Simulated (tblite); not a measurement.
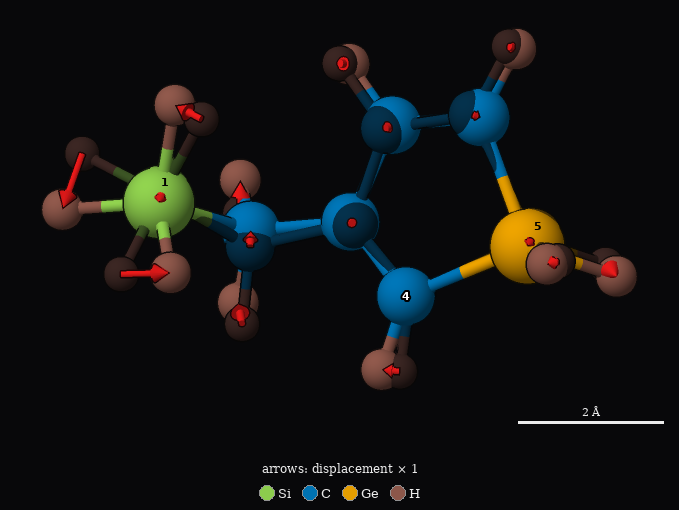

A relaxation of C₅H₁₀GeSi. The starting structure is drawn faded, the final one solid; red arrows show the displacements, at their true length. The two geometries are superimposed by the best rigid fit.

Style: ball-and-stick. Shown face on.

These are results of GFN2-xTB geometry optimisation, gas phase in tblite 0.8.0, not measurements. 

### What happened in the run?

After 119 geometry steps the energy has fallen by 0.558 eV. An H atom moves most after the best rigid fit: 0.89 Å. Largest moves by element: H 0.89 Å, C 0.26 Å, Si 0.14 Å, Ge 0.13 Å. Among the contacts that change: C–Si 1.840 → 1.912 Å, C–C 1.403 → 1.467 Å, C–C 1.547 → 1.486 Å, C–C 1.299 → 1.343 Å. Among the angles between lasting bonds that change: C–Ge–H 105.8° → 116.5°, H–Ge–H 117.1° → 106.7°, C–C–H 131.0° → 122.0°. Among other motions, torsion angles change about C–Si by about 40°.

Time and hardware: the GFN2-xTB geometry optimisation behind this (17 atoms in its input) needed 0.93 s (wall time) on one thread of Arm Neoverse V1, with a peak memory of 0.18 GiB. The host was shared with other jobs.
